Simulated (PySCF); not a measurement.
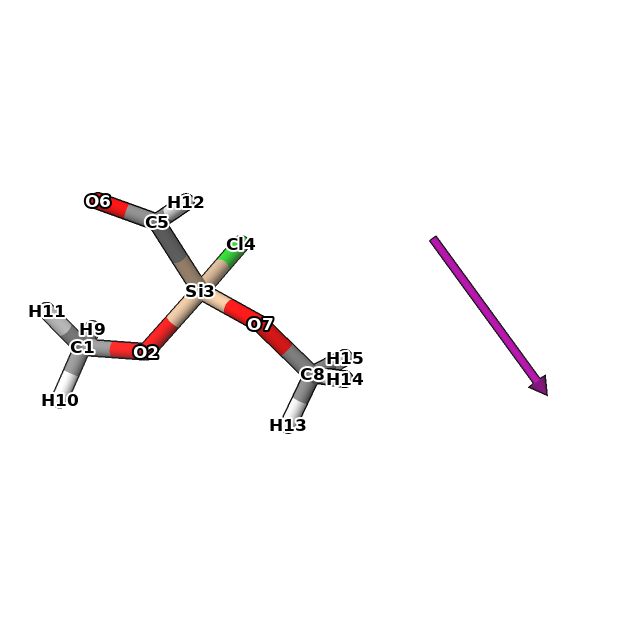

The arrow beside the molecule shows the direction of the dipole moment, from the negative to the positive end (its length means nothing). The computed structure is the end point of a GFN2-xTB optimisation. No frequency run is at hand to confirm it as a minimum. Properties computed with B3LYP/def2-SVPD, gas phase (PySCF 2.14.0).

> How large is the dipole moment?

2.38 D; it points from the side of O6 to the side of H13, H14 (the outermost atoms at the two ends).

The geometry is semi-empirical. Around Si such bond lengths and angles can be off by a tenth of an ångström or more and by several degrees, and values that hang on the shape move with them.

The TDDFT B3LYP/def2-SVPD run behind this (15 atoms in its input) took 89 s of wall time on one thread of Arm Neoverse N1, with a peak memory of 0.93 GiB. The host was shared with other jobs, which can slow a run.
